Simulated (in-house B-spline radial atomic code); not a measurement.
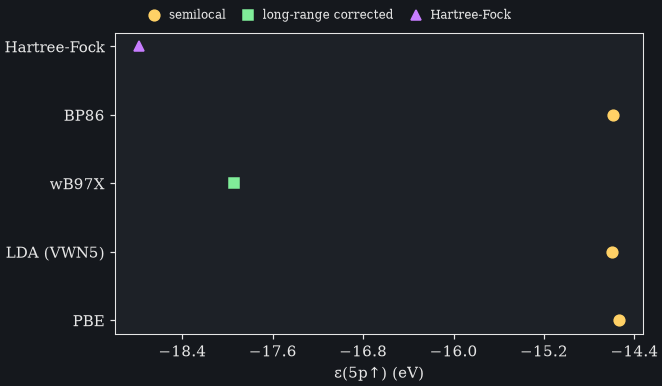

Te⁺ (Z = 52, 51 electrons); electrons: [Kr] 4d10 5s2 5p3 (high spin). All runs are non-relativistic, spin-polarised and spherical, computed with an in-house B-spline radial code. Hartree-Fock is the average over the configuration. The plot shows the eigenvalue (eV) of the 5p up orbital by 5 methods.

Q: How much do the methods differ, and in which order?

A: The deepest is Hartree-Fock (−18.8) and the shallowest PBE (−14.5), a spread of 4.24 eV. In order (eV): Hartree-Fock (−18.8), wB97X (−17.9), LDA (VWN5) (−14.6), BP86 (−14.6), PBE (−14.5). On the whole, exact exchange removes self-interaction and deepens occupied levels.

Time and hardware: 5 timed runs behind this needed 0.22 to 1.9 s of wall time each (median 0.34 s), on one thread (processor not recorded).
